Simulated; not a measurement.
# Relaxation around Mg on the Si site in SiC

Mg on the Si site in SiC, a crystal with space group F4̄3m: charge state +1, in a supercell of 54 atoms whose total spin moment was set to 3 μB. The atoms were relaxed with r²SCAN.

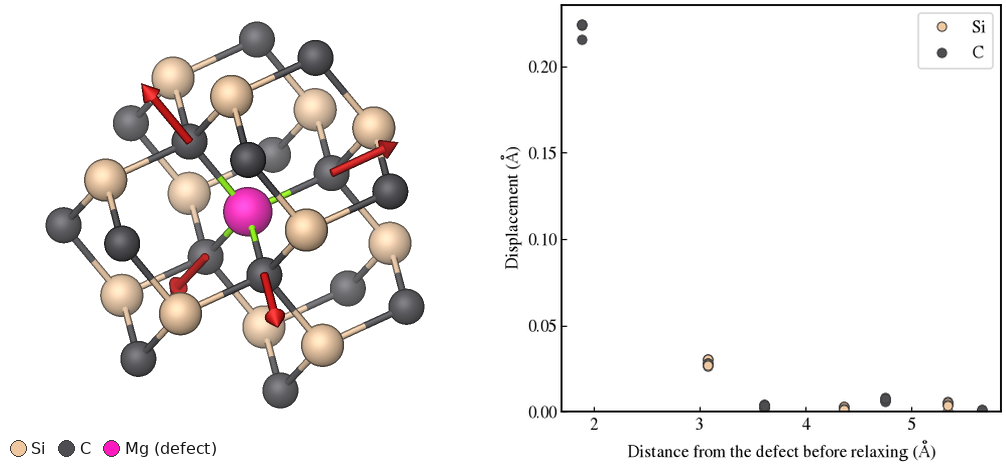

Left: the surroundings of the defect before relaxing, with arrows 7 times as long as the displacements. Right: how far each other atom moves.

The nearest neighbours of the Mg atom are four C. Their distance from it grows from 1.89 to 2.11 Å on average. The largest displacement of another atom is 0.22 Å; beyond 4.6 Å, half the shortest distance between a defect and its periodic image, no atom moves by more than 0.01 Å.

Cost of the run (relaxation of atoms, r2SCAN, spin-polarised, MgSi26C27, 54 atoms, charge +1, k-mesh 2×2×2, cutoff 500 eV): 6.4 min of wall time on 4 threads of Arm Neoverse V1, shared host.
